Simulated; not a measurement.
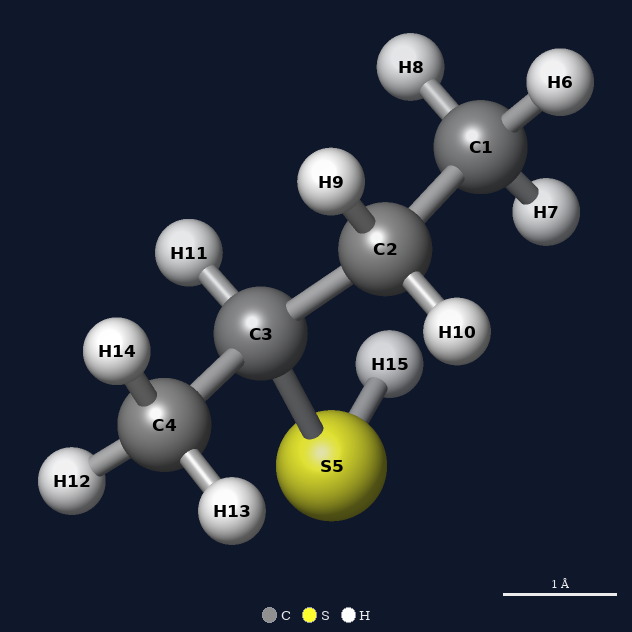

Numbered structure. The computed structure is the end point of a PBE0-D4/def2-TZVP optimisation.

Which atoms are bonded, and how long are the bonds?

```json
{"bond": "C1–C2", "length (Å)": "1.517", "order": "single"}
{"bond": "C1–H6", "length (Å)": "1.092", "order": "single"}
{"bond": "C1–H7", "length (Å)": "1.092", "order": "single"}
{"bond": "C1–H8", "length (Å)": "1.094", "order": "single"}
{"bond": "C2–C3", "length (Å)": "1.522", "order": "single"}
{"bond": "C2–H9", "length (Å)": "1.097", "order": "single"}
{"bond": "C2–H10", "length (Å)": "1.095", "order": "single"}
{"bond": "C3–C4", "length (Å)": "1.519", "order": "single"}
{"bond": "C3–S5", "length (Å)": "1.826", "order": "single"}
{"bond": "C3–H11", "length (Å)": "1.094", "order": "single"}
{"bond": "C4–H12", "length (Å)": "1.091", "order": "single"}
{"bond": "C4–H13", "length (Å)": "1.094", "order": "single"}
{"bond": "C4–H14", "length (Å)": "1.093", "order": "single"}
{"bond": "S5–H15", "length (Å)": "1.341", "order": "single"}
```

Time and hardware: the PBE0-D4/def2-TZVP relaxation behind this (15 atoms in its input) took 29 s of wall time on 4 threads of Intel Xeon. Command: `dft run in.yaml --threads 4 --pin off --events-out ev --progress --plain --max-ram 10444MiB`. The host was shared, so the time is rough. The program was a development build.
